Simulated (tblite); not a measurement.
**C2H7BOSSi (SMILES B[SiH2]/C(S)=C/O), step by step**

Wanted: a single-point energy (IPEA1-xTB), then a single-point energy (IPEA1-xTB), then the energy (IPEA1-xTB), then a single-point energy (IPEA1-xTB), then the energy (IPEA1-xTB), then the energy (IPEA1-xTB), then the energy (IPEA1-xTB) of C2H7BOSSi. The setting varied is the dielectric constant. The job is set up through a Python script.

The calculation is run with tblite 0.8.0.

5 further runs of the same task are left out: 5 set aside as unsound or not needed.

### Step 1. Starting point

The species is C2H7BOSSi (13 atoms), meant as a singlet with charge 0. As SMILES, `B[SiH2]/C(S)=C/O`. Geometry: a rough force-field guess. This is one conformer, not always the lowest.

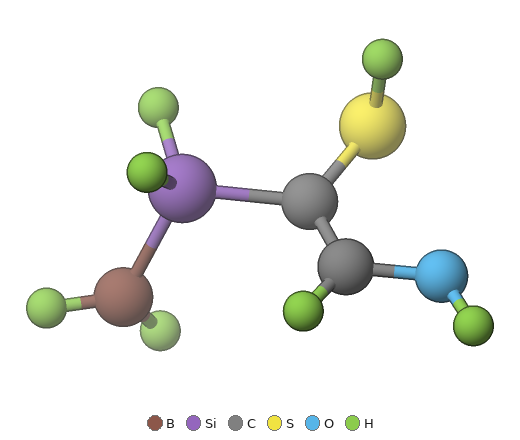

Viewed from a chosen angle; boron brown, silicon purple, carbon grey, sulfur yellow, oxygen blue, hydrogen green.

### Step 2. A single-point energy at IPEA1-xTB (GBe ε = 1.5) (run 1)

Contents of xtb_job.py:

```python
import json
import numpy as np
from tblite.interface import Calculator

symbols = ["B", "Si", "C", "S", "C", "O", "H", "H", "H", "H", "H", "H", "H"]
numbers = np.array([5, 14, 6, 16, 6, 8, 1, 1, 1, 1, 1, 1, 1])
positions = np.array([  # bohr
    [2.743504, -2.857833, -2.422629],
    [1.525198, -1.834546, 0.914438],
    [-1.228700, 0.370953, 0.657058],
    [-4.017936, -0.587516, 1.928088],
    [-0.879856, 2.614625, -0.425755],
    [-2.908855, 4.324638, -0.576933],
    [4.676127, -3.793247, -2.626719],
    [1.164071, -3.285478, -3.956709],
    [0.761938, -4.085399, 2.366693],
    [3.618070, -0.596398, 2.328898],
    [-3.615046, 0.395331, 4.373393],
    [0.972831, 3.210267, -1.108513],
    [-2.772417, 6.059029, -1.423342],
])

xtb = Calculator("IPEA1-xTB", numbers, positions, charge=0, uhf=0)
xtb.add("gbe-solvation", 1.5, "p16")
wfn = xtb.singlepoint()

print(f"total energy: {wfn.get('energy'):.8f} Eh")
eps = np.atleast_2d(wfn.get("orbital-energies")) * 27.211386
occ = np.atleast_2d(wfn.get("orbital-occupations"))
filled = occ.sum(axis=0) if eps.shape[0] == 1 else occ[0]
homo = np.nonzero(filled > 0.5)[0].max()
print(f"HOMO {eps[0, homo]:.4f} eV")
if homo + 1 < eps.shape[1]:
    print(f"LUMO {eps[0, homo + 1]:.4f} eV, gap {eps[0, homo + 1] - eps[0, homo]:.4f} eV")
mu = wfn.get("dipole") * 2.541746
print(f"Dipole moment: {np.linalg.norm(mu):.4f} D, components " + " ".join(f"{c:.4f}" for c in mu))
q = wfn.get("charges")
print("Charges:", " ".join(f"{s}{i + 1}={c:+.4f}" for i, (s, c) in enumerate(zip(symbols, q))))
out = {k: np.asarray(wfn.get(k)).tolist() for k in ("energy", "gradient", "charges", "dipole", "orbital-energies", "orbital-occupations")}
out.update(symbols=symbols, positions=(positions * 0.529177210903).tolist())
json.dump(out, open("results.json", "w"))
```

On the command line:

```sh
$ python xtb_job.py
```

The program printed:

```text
------------------------------------------------------------
  cycle        total energy    energy error   density error
------------------------------------------------------------
      1     -20.48470110078  -2.0722769E+01   4.6038910E-01
      2     -20.55825140072  -7.3550300E-02   2.8331846E-01
      3     -20.31561625158   2.4263515E-01   2.2387570E-01
      4     -20.60674763619  -2.9113138E-01   4.3677689E-02
      5     -20.62149293690  -1.4745301E-02   1.6766857E-02
      6     -20.62330579467  -1.8128578E-03   2.3790493E-03
      7     -20.62330952454  -3.7298766E-06   1.3362581E-03
      8     -20.62331529066  -5.7661134E-06   3.2879567E-04
      9     -20.62331545307  -1.6241223E-07   8.2592930E-05
     10     -20.62331546708  -1.4012823E-08   3.6635500E-05
     11     -20.62331547222  -5.1408335E-09   9.4559415E-06
------------------------------------------------------------

 total:                                   0.010 sec
total energy: -20.62331547 Eh
HOMO -10.8567 eV
LUMO -9.6495 eV, gap 1.2072 eV
Dipole moment: 3.8377 D, components 1.6150 3.3747 -0.8551
Charges: B1=-0.0629 Si2=+0.1008 C3=-0.0271 S4=-0.1573 C5=+0.0829 O6=-0.2921 H7=-0.0009 H8=-0.0033 H9=-0.0239 H10=-0.0538 H11=+0.1149 H12=+0.0790 H13=+0.2437
```

Run time: 0.16 s. Hardware: 1 thread of Arm Neoverse V1, shared host.

### Step 3. A single-point energy at IPEA1-xTB (GBe ε = 2) (run 2)

Contents of calc.py:

```python
"""IPEA1-xTB single point"""
import json
import numpy as np
from tblite.interface import Calculator

symbols = ["B", "Si", "C", "S", "C", "O", "H", "H", "H", "H", "H", "H", "H"]
numbers = np.array([5, 14, 6, 16, 6, 8, 1, 1, 1, 1, 1, 1, 1])
positions = np.array([  # bohr
    [2.743504, -2.857833, -2.422629],
    [1.525198, -1.834546, 0.914438],
    [-1.228700, 0.370953, 0.657058],
    [-4.017936, -0.587516, 1.928088],
    [-0.879856, 2.614625, -0.425755],
    [-2.908855, 4.324638, -0.576933],
    [4.676127, -3.793247, -2.626719],
    [1.164071, -3.285478, -3.956709],
    [0.761938, -4.085399, 2.366693],
    [3.618070, -0.596398, 2.328898],
    [-3.615046, 0.395331, 4.373393],
    [0.972831, 3.210267, -1.108513],
    [-2.772417, 6.059029, -1.423342],
])

calc = Calculator("IPEA1-xTB", numbers, positions, charge=0, uhf=0)
calc.add("gbe-solvation", 2, "p16")
res = calc.singlepoint()

print(f"Energy: {res.get('energy') * 27.211386:.8f} eV")
eps = np.atleast_2d(res.get("orbital-energies")) * 27.211386
occ = np.atleast_2d(res.get("orbital-occupations"))
filled = occ.sum(axis=0) if eps.shape[0] == 1 else occ[0]
homo = np.nonzero(filled > 0.5)[0].max()
print(f"HOMO {eps[0, homo]:.4f} eV")
if homo + 1 < eps.shape[1]:
    print(f"LUMO {eps[0, homo + 1]:.4f} eV, gap {eps[0, homo + 1] - eps[0, homo]:.4f} eV")
mu = res.get("dipole") * 2.541746
print(f"Dipole moment: {np.linalg.norm(mu):.4f} D, components " + " ".join(f"{c:.4f}" for c in mu))
q = res.get("charges")
print("Charges:", " ".join(f"{s}{i + 1}={c:+.4f}" for i, (s, c) in enumerate(zip(symbols, q))))
out = {k: np.asarray(res.get(k)).tolist() for k in ("energy", "gradient", "charges", "dipole", "orbital-energies", "orbital-occupations")}
out.update(symbols=symbols, positions=(positions * 0.529177210903).tolist())
json.dump(out, open("results.json", "w"))
```

On the command line:

```sh
$ python calc.py
```

The program printed:

```text
------------------------------------------------------------
  cycle        total energy    energy error   density error
------------------------------------------------------------
      1     -20.48646694105  -2.0724535E+01   4.6038910E-01
      2     -20.55994734457  -7.3480404E-02   2.8310806E-01
      3     -20.32052315612   2.3942419E-01   2.2296267E-01
      4     -20.60774943186  -2.8722628E-01   4.3011526E-02
      5     -20.62198792661  -1.4238495E-02   1.6616151E-02
      6     -20.62374302129  -1.7550947E-03   2.3262990E-03
      7     -20.62374639769  -3.3764044E-06   1.3558656E-03
      8     -20.62375237586  -5.9781694E-06   3.5822242E-04
      9     -20.62375258751  -2.1165278E-07   7.1865468E-05
     10     -20.62375259504  -7.5250419E-09   3.5550713E-05
     11     -20.62375259984  -4.8031197E-09   8.5351505E-06
------------------------------------------------------------

 total:                                   0.010 sec
Energy: -561.20089276 eV
HOMO -10.8690 eV
LUMO -9.6635 eV, gap 1.2055 eV
Dipole moment: 3.8836 D, components 1.6145 3.4252 -0.8624
Charges: B1=-0.0632 Si2=+0.1007 C3=-0.0275 S4=-0.1600 C5=+0.0834 O6=-0.2925 H7=-0.0014 H8=-0.0039 H9=-0.0245 H10=-0.0537 H11=+0.1159 H12=+0.0802 H13=+0.2465
```

Run time: 0.16 s. Hardware: 1 thread of Arm Neoverse V1, shared host.

Run 3 isn't shown in full; the table further down has it.

### Step 4. A single-point energy at IPEA1-xTB (GBe ε = 8) (run 4)

Contents of script.py:

```python
import json
import numpy as np
from tblite.interface import Calculator

symbols = ["B", "Si", "C", "S", "C", "O", "H", "H", "H", "H", "H", "H", "H"]
numbers = np.array([5, 14, 6, 16, 6, 8, 1, 1, 1, 1, 1, 1, 1])
positions = np.array([  # bohr
    [2.743504, -2.857833, -2.422629],
    [1.525198, -1.834546, 0.914438],
    [-1.228700, 0.370953, 0.657058],
    [-4.017936, -0.587516, 1.928088],
    [-0.879856, 2.614625, -0.425755],
    [-2.908855, 4.324638, -0.576933],
    [4.676127, -3.793247, -2.626719],
    [1.164071, -3.285478, -3.956709],
    [0.761938, -4.085399, 2.366693],
    [3.618070, -0.596398, 2.328898],
    [-3.615046, 0.395331, 4.373393],
    [0.972831, 3.210267, -1.108513],
    [-2.772417, 6.059029, -1.423342],
])

tb = Calculator("IPEA1-xTB", numbers, positions, charge=0, uhf=0)
tb.add("gbe-solvation", 8, "p16")
result = tb.singlepoint()

print(f"E(total): {result.get('energy') * 27.211386:.8f} eV")
eps = np.atleast_2d(result.get("orbital-energies")) * 27.211386
occ = np.atleast_2d(result.get("orbital-occupations"))
filled = occ.sum(axis=0) if eps.shape[0] == 1 else occ[0]
homo = np.nonzero(filled > 0.5)[0].max()
print("  MO   occupation   energy/eV")
for i in range(max(0, homo - 4), min(eps.shape[1], homo + 5)):
    print(f"{i + 1:4d} {filled[i]:10.4f} {eps[0, i]:12.4f}")
mu = result.get("dipole") * 2.541746
print(f"dipole: {np.linalg.norm(mu):.4f} D, components " + " ".join(f"{c:.4f}" for c in mu))
q = result.get("charges")
print("Charges:", " ".join(f"{s}{i + 1}={c:+.4f}" for i, (s, c) in enumerate(zip(symbols, q))))
out = {k: np.asarray(result.get(k)).tolist() for k in ("energy", "gradient", "charges", "dipole", "orbital-energies", "orbital-occupations")}
out.update(symbols=symbols, positions=(positions * 0.529177210903).tolist())
json.dump(out, open("results.json", "w"))
```

On the command line:

```sh
$ python script.py
```

The program printed:

```text
------------------------------------------------------------
  cycle        total energy    energy error   density error
------------------------------------------------------------
      1     -20.49158784677  -2.0729656E+01   4.6038910E-01
      2     -20.56470654683  -7.3118700E-02   2.8253063E-01
      3     -20.33427966828   2.3042688E-01   2.2033332E-01
      4     -20.61061800792  -2.7633834E-01   4.1195600E-02
      5     -20.62350024427  -1.2882236E-02   1.6222926E-02
      6     -20.62510014906  -1.5999048E-03   2.2127782E-03
      7     -20.62510307541  -2.9263593E-06   1.3966851E-03
      8     -20.62510942459  -6.3491754E-06   4.5295875E-04
      9     -20.62510988416  -4.5957422E-07   4.7342119E-05
     10     -20.62510988501  -8.4515150E-10   2.7579712E-05
     11     -20.62510988737  -2.3641711E-09   5.1743061E-06
------------------------------------------------------------

 total:                                   0.010 sec
E(total): -561.23782644 eV
  MO   occupation   energy/eV
  13     2.0000     -13.3420
  14     2.0000     -13.0624
  15     2.0000     -12.5450
  16     2.0000     -11.4966
  17     2.0000     -10.9085
  18     0.0000      -9.7112
  19     0.0000      -6.9492
  20     0.0000      -6.8626
  21     0.0000      -5.9487
dipole: 4.0363 D, components 1.6082 3.5939 -0.8883
Charges: B1=-0.0642 Si2=+0.0997 C3=-0.0287 S4=-0.1685 C5=+0.0852 O6=-0.2930 H7=-0.0030 H8=-0.0057 H9=-0.0264 H10=-0.0536 H11=+0.1190 H12=+0.0840 H13=+0.2551
```

Wall time 0.16 s (1 thread of Arm Neoverse V1, shared host).

Runs 5 to 6 aren't shown in full; the table further down has their settings and results.

### Step 5. A single-point energy at IPEA1-xTB (GBe ε = 80) (run 7)

Edit xtb_job.py of step 2 so:

```diff
@@ -1 +1,2 @@
+"""IPEA1-xTB single point"""
 import json
@@ -23,6 +24,6 @@
 xtb = Calculator("IPEA1-xTB", numbers, positions, charge=0, uhf=0)
-xtb.add("gbe-solvation", 1.5, "p16")
+xtb.add("gbe-solvation", 80, "p16")
 wfn = xtb.singlepoint()
 
-print(f"total energy: {wfn.get('energy'):.8f} Eh")
+print(f"total energy: {wfn.get('energy') * 627.5095:.8f} kcal/mol")
 eps = np.atleast_2d(wfn.get("orbital-energies")) * 27.211386
```

On the command line:

```sh
$ python xtb_job.py
```

The program printed:

```text
------------------------------------------------------------
  cycle        total energy    energy error   density error
------------------------------------------------------------
      1     -20.49354903247  -2.0731617E+01   4.6038910E-01
      2     -20.56647523994  -7.2926207E-02   2.8232225E-01
      3     -20.33938184520   2.2709339E-01   2.1933309E-01
      4     -20.61171493469  -2.7233309E-01   4.0547243E-02
      5     -20.62411581795  -1.2400883E-02   1.6092453E-02
      6     -20.62566073346  -1.5449155E-03   2.1936411E-03
      7     -20.62566362369  -2.8902335E-06   1.4117219E-03
      8     -20.62567011461  -6.4909198E-06   4.8340394E-04
      9     -20.62567068892  -5.7430908E-07   4.2932285E-05
     10     -20.62567068986  -9.3784180E-10   2.4158323E-05
     11     -20.62567069145  -1.5907631E-09   4.1068093E-06
------------------------------------------------------------

 total:                                   0.010 sec
total energy: -12942.80430276 kcal/mol
HOMO -10.9253 eV
LUMO -9.7330 eV, gap 1.1924 eV
Dipole moment: 4.1043 D, components 1.6033 3.6692 -0.9006
Charges: B1=-0.0647 Si2=+0.0992 C3=-0.0292 S4=-0.1720 C5=+0.0860 O6=-0.2930 H7=-0.0037 H8=-0.0065 H9=-0.0273 H10=-0.0535 H11=+0.1202 H12=+0.0856 H13=+0.2588
```

Run time: 0.16 s. Hardware: 1 thread of Arm Neoverse V1, shared host.

### Step 6. The series

```csv
run,level,dielectric constant,energy (Eh),dipole moment (D),HOMO energy (eV),LUMO energy (eV),wall time
1,IPEA1-xTB (GBe ε = 1.5),1.5,-20.623315,3.84,-10.86,-9.65,0.16 s
2,IPEA1-xTB (GBe ε = 2),2,-20.623753,3.88,-10.87,-9.66,0.16 s
3,IPEA1-xTB (GBe ε = 4),4,-20.624584,3.98,-10.89,-9.69,0.16 s
4,IPEA1-xTB (GBe ε = 8),8,-20.625110,4.04,-10.91,-9.71,0.16 s
5,IPEA1-xTB (GBe ε = 20),20,-20.625473,4.08,-10.92,-9.73,0.16 s
6,IPEA1-xTB (GBe ε = 40),40,-20.625604,4.10,-10.92,-9.73,0.16 s
7,IPEA1-xTB (GBe ε = 80),80,-20.625671,4.10,-10.93,-9.73,0.16 s
```

### Step 7. Outcome

| quantity | value |
| --- | --- |
| run 7, IPEA1-xTB: total energy | -20.62567 Eh |
| run 7, IPEA1-xTB: dipole moment | 4.10 D |
| run 7, IPEA1-xTB: HOMO energy | -10.93 eV |
| run 7, IPEA1-xTB: LUMO energy | -9.73 eV |
| run 7, IPEA1-xTB: HOMO–LUMO gap | 1.19 eV |
| run 7, IPEA1-xTB: largest force on an atom | 4.715 eV/Å |

**Reading.** Over the runs the total energy spans 0.064 eV. All runs together took 1.1 s, the longest 0.16 s.
